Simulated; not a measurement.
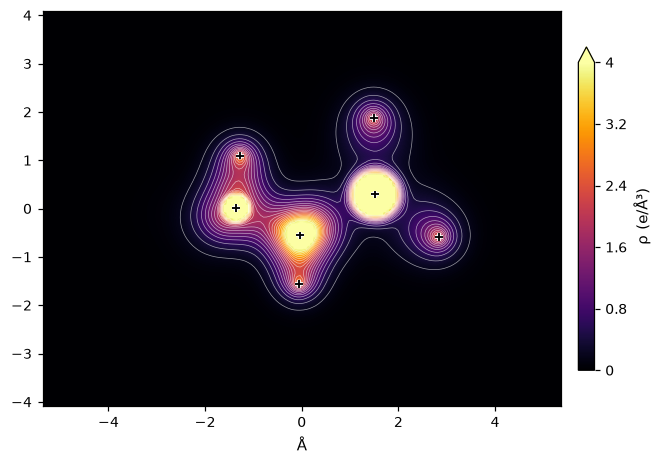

The total electron density on a plane through atoms (crosses mark nuclei in the plane).

The calculation used RKS PBE0-D4/def2-TZVPP.

Candidates:
A. CH5ClOSi
B. H6NSn···CH3
C. C2H8AlN

Question: Which candidate gave the map?

Answer: Candidate C: C2H8AlN on the plane of atoms H3, Al1 and N5, which holds Al, H, N and C. C–N (1.45 Å): ρ is about 1.9 e/Å³ halfway. Al–N (1.77 Å): the density is about 0.87 e/Å³ at the midpoint.

Run times: 3 timed runs behind this (PBE0-D4/def2-TZVPP; inputs of 9 to 12 atoms) needed 2 to 2.3 s of wall time each, on 4 threads of Arm Neoverse V2. The hosts were shared, so the times are rough. The program was a development build.
